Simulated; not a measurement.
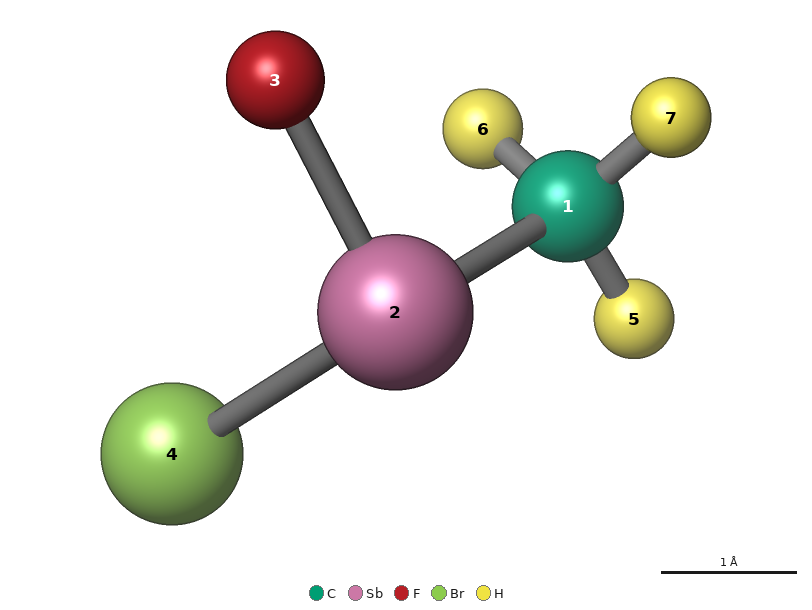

Orthographic view with a scale bar. The computed structure is the end point of a PBE-D4/def2-SVP optimisation. No frequency run is at hand to confirm it as a minimum.

Reconstruct the coordinates (Å) as seen: x to the right, y up, z towards the viewer, origin at the mean of the atomic positions.

```xyz
7
CH3BrFSb
C    0.82   0.18  -0.37
Sb  -0.46  -0.60   1.20
F   -1.35   1.12   1.49
Br  -2.12  -1.66  -0.43
H    1.32  -0.65  -0.90
H    0.19   0.76  -1.07
H    1.59   0.84   0.08
```

Cost: the run behind this (7 atoms in its input) took 6.5 s of wall time on 4 threads (processor not recorded). The program was a development build.
